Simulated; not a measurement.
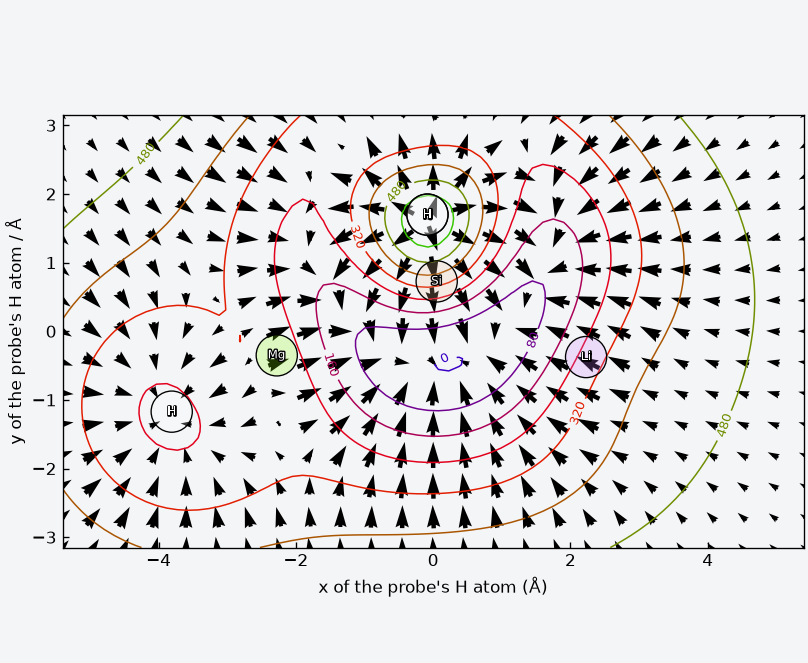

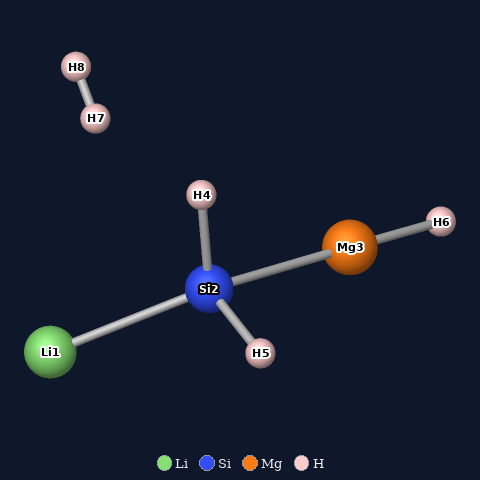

Energy landscape of H₃LiMgSi (SMILES [Li][SiH2][MgH]) with the probe H2. The probe is moved over a plane parallel to the molecule's main plane, 2.87 Å above it. Coordinates scanned: (1) x of the probe's H atom; (2) y of the probe's H atom. Nothing is relaxed (molecule and probe rigid, the probe upright with H nearest the plane). The grid has 25 × 15 points. All energies are given in cm⁻¹ relative to the lowest grid point. Computed with RKS PBE-D4/def2-SVPD.

Drawn: contour lines labelled in cm⁻¹, dots at the grid points, arrows along the force (downhill), their lengths compressed, labelled circles for the molecule's atoms, projected on the plane. Between grid points the surface is interpolated. The second picture is the structure at the lowest point.

Describe this landscape.

Answer. The lowest grid point is at x of the probe's H atom = 0.45 Å, y of the probe's H atom = −0.45 Å. There is a further well near x of the probe's H atom = −4.05 Å, y of the probe's H atom = −1.35 Å (231 cm⁻¹ above the lowest at that grid point). The highest grid point, x of the probe's H atom = 0.00 Å, y of the probe's H atom = 1.80 Å, lies 605 cm⁻¹ above the lowest. On the interpolated surface the easiest way out of the lowest well to the well at about x of the probe's H atom = −3.88 Å, y of the probe's H atom = −1.29 Å passes a barrier of about 300 cm⁻¹. Fitted over the points near the minimum, the curvatures are about 0.011 and 0.063 eV/Å² along the soft and the stiff direction.

Grid values (cm⁻¹):

| y of the probe's H atom ↓, x of the probe's H atom → | −4.95 | −4.05 | −3.15 | −2.25 | −1.35 | −0.45 | 0.45 | 1.35 | 2.25 | 3.15 | 4.05 | 4.95 |
| --- | --- | --- | --- | --- | --- | --- | --- | --- | --- | --- | --- | --- |
| 3.15 | 532 | 502 | 445 | 354 | 274 | 260 | 273 | 290 | 368 | 451 | 505 | 537 |
| 2.70 | 517 | 479 | 412 | 311 | 261 | 302 | 314 | 259 | 318 | 419 | 487 | 527 |
| 2.25 | 498 | 454 | 380 | 277 | 276 | 429 | 418 | 241 | 266 | 386 | 469 | 518 |
| 1.80 | 475 | 426 | 353 | 253 | 286 | 552 | 504 | 212 | 218 | 358 | 453 | 509 |
| 1.35 | 448 | 396 | 336 | 236 | 256 | 535 | 474 | 163 | 184 | 340 | 442 | 501 |
| 0.90 | 416 | 365 | 327 | 233 | 193 | 396 | 342 | 103 | 174 | 339 | 437 | 497 |
| 0.45 | 380 | 330 | 323 | 247 | 132 | 215 | 173 | 60 | 193 | 353 | 438 | 494 |
| 0.00 | 346 | 293 | 314 | 274 | 108 | 71 | 42 | 55 | 233 | 377 | 445 | 495 |
| −0.45 | 317 | 259 | 296 | 298 | 128 | 18 | 0 | 92 | 279 | 399 | 454 | 497 |
| −0.90 | 301 | 235 | 271 | 306 | 176 | 53 | 43 | 154 | 319 | 416 | 462 | 502 |
| −1.35 | 303 | 231 | 255 | 302 | 230 | 136 | 131 | 224 | 349 | 428 | 471 | 507 |
| −1.80 | 321 | 250 | 260 | 304 | 279 | 226 | 226 | 288 | 376 | 440 | 481 | 514 |
| −2.25 | 353 | 289 | 289 | 324 | 325 | 304 | 307 | 345 | 405 | 457 | 493 | 521 |
| −2.70 | 393 | 340 | 336 | 361 | 371 | 368 | 374 | 398 | 438 | 476 | 506 | 529 |
| −3.15 | 434 | 393 | 387 | 406 | 418 | 422 | 428 | 444 | 470 | 496 | 518 | 536 |

The table holds every second grid line.

The input of one point:

```yaml
crystal:
  periodic: [false, false, false]
  atoms:
    - { symbol: Li, position_ang: [2.227602, -0.375533, 0.0] }
    - { symbol: Si, position_ang: [0.051057, 0.726374, 0.0] }
    - { symbol: Mg, position_ang: [-2.278659, -0.350841, 0.0] }
    - { symbol: H, position_ang: [-0.083531, 1.700961, 1.17463] }
    - { symbol: H, position_ang: [-0.083552, 1.698363, -1.176801] }
    - { symbol: H, position_ang: [-3.809029, -1.170768, 0.000621] }
    - { symbol: H, position_ang: [0.45, -0.45, 2.87] }
    - { symbol: H, position_ang: [0.45, -0.45, 3.637662] }
basis:
  gaussian: { orbitals: def2-SVPD }
hamiltonian:
  xc: pbe
  dispersion: d4
output:
  forces: true
```

Each point was launched as `dft run input.yaml --threads 1 --pin off --max-ram 2560MiB --backend cpu --events-out ev --progress --plain --runs-dir out`. The whole map (375 points run) took 18 min on 1 thread of Arm Neoverse V2, with other jobs on the host.
